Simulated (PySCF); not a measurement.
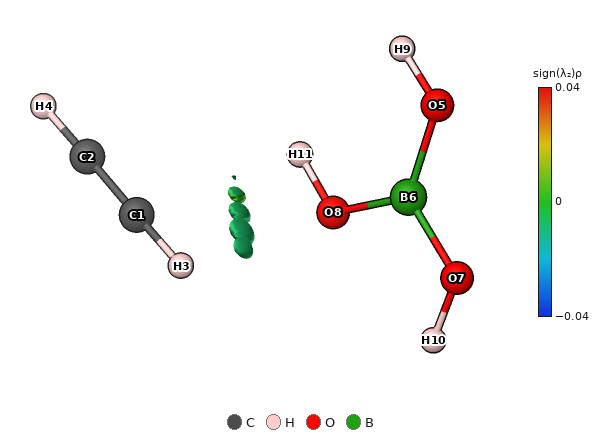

Figure. C2H5BO3, SMILES `C#C.OB(O)O`. Non-covalent interaction surfaces between the fragments (reduced density gradient s = 0.4, coloured by sign(λ₂)ρ in a.u.; trimmed to the region between the fragments where ρ is under 0.06 a.u.). Fragment A: H2C2 (atoms 1–4); fragment B: BH3O3.

Computed with PySCF, r2SCAN/6-31+G*, geometry: GFN2-xTB.

The calculation's input:

```python
import numpy as np
from pyscf import gto, scf, dft
from pyscf.scf import atom_ks, atom_hf
from scipy.linalg import block_diag
from pyscf.dispersion import dftd3

def solve(mol, dm0=None, hcore=None):
    mf = (dft.UKS if mol.spin else dft.RKS)(mol, xc='r2scan')
    mf.grids.level = 3
    mf = mf.density_fit(auxbasis='def2-universal-jkfit')
    mf.conv_tol, mf.max_cycle = 1e-8, 80
    if hcore is not None:
        mf.get_hcore = lambda *args: hcore
    mf.kernel(dm0)
    if not mf.converged:
        mf = mf.newton().run(mf.mo_coeff, mf.mo_occ, max_cycle=30)
    assert mf.converged, 'SCF not converged'
    return mf

mol = gto.M(atom='''
C     -2.97986    -0.44261     0.08950
C     -3.92345     0.28056    -0.02382
H     -2.14236    -1.07023     0.18320
H     -4.76132     0.90576    -0.12160
O      2.06163     1.28792     0.04587
B      1.55050     0.03262    -0.01192
O      2.42026    -0.99953     0.01647
O      0.20977    -0.24765    -0.09571
H      1.43547     2.00967     0.02986
H      1.99657    -1.85581    -0.03142
H     -0.39433     0.49387    -0.12756
''', basis='6-31+g*', charge=0, spin=0, verbose=4)
mol_a = gto.M(atom='''
C     -2.97986    -0.44261     0.08950
C     -3.92345     0.28056    -0.02382
H     -2.14236    -1.07023     0.18320
H     -4.76132     0.90576    -0.12160
ghost-O      2.06163     1.28792     0.04587
ghost-B      1.55050     0.03262    -0.01192
ghost-O      2.42026    -0.99953     0.01647
ghost-O      0.20977    -0.24765    -0.09571
ghost-H      1.43547     2.00967     0.02986
ghost-H      1.99657    -1.85581    -0.03142
ghost-H     -0.39433     0.49387    -0.12756
''', basis='6-31+g*', charge=0, spin=0, verbose=4)
mol_b = gto.M(atom='''
ghost-C     -2.97986    -0.44261     0.08950
ghost-C     -3.92345     0.28056    -0.02382
ghost-H     -2.14236    -1.07023     0.18320
ghost-H     -4.76132     0.90576    -0.12160
O      2.06163     1.28792     0.04587
B      1.55050     0.03262    -0.01192
O      2.42026    -0.99953     0.01647
O      0.20977    -0.24765    -0.09571
H      1.43547     2.00967     0.02986
H      1.99657    -1.85581    -0.03142
H     -0.39433     0.49387    -0.12756
''', basis='6-31+g*', charge=0, spin=0, verbose=4)
ab, a, b = solve(mol), solve(mol_a), solve(mol_b)
e_int = ab.e_tot - a.e_tot - b.e_tot
print('counterpoise-corrected interaction energy / kcal/mol', e_int * 627.5095)
def disp(atoms, charge):
    m = gto.M(atom=atoms, charge=charge, basis='sto-3g', spin=None, unit='Bohr', verbose=0)
    return dftd3.DFTD3Dispersion(m, xc='r2scan', version='d3bj').get_dispersion()['energy']
e_disp = disp(mol._atom, mol.charge) - disp(mol._atom[:4], mol_a.charge) - disp(mol._atom[4:], mol_b.charge)
print('D3(BJ) part / kcal/mol', e_disp * 627.5095)
# spherically averaged free atoms, for the promolecule
atm = atom_ks.get_atm_nrks(mol, xc='r2scan')
pro = block_diag(*[(atm[a[0]][2] * atm[a[0]][3]) @ atm[a[0]][2].T for a in mol._atom])
np.savez('result.npz', e_int=e_int, e_disp=e_disp, dm_a=a.make_rdm1(), dm_b=b.make_rdm1(), c=ab.mo_coeff, occ=ab.mo_occ, eps=ab.mo_energy, pro=pro, d=[f.dip_moment(verbose=0) for f in (ab, a, b)])
```

Launched as:

```sh
OMP_NUM_THREADS=1 python input.py
```

The run took 75 s on 1 thread of Intel(R) Xeon(R) Platinum 8259CL CPU @ 2.50GHz (Skylake/Cascade Lake), with other jobs on the host, peak memory 0.53 GiB.

Partitions, critical points and surface values were worked out afterwards from this run's density.

Interpret the surfaces between the fragments.

Bond critical points between the fragments: H3···O8, weak C–H hydrogen bond, 2.51 Å, ρ = 0.008 a.u. It is weak and appears green, as weak hydrogen bonds do. The pose is a local one from a semi-empirical search, not shown to be the most stable.

How strongly are they bound?

The counterpoise-corrected interaction energy of the frozen fragments is −2.2 kcal/mol without dispersion correction and −2.5 kcal/mol with D3(BJ). The pair geometry is semi-empirical, not a minimum at this level.
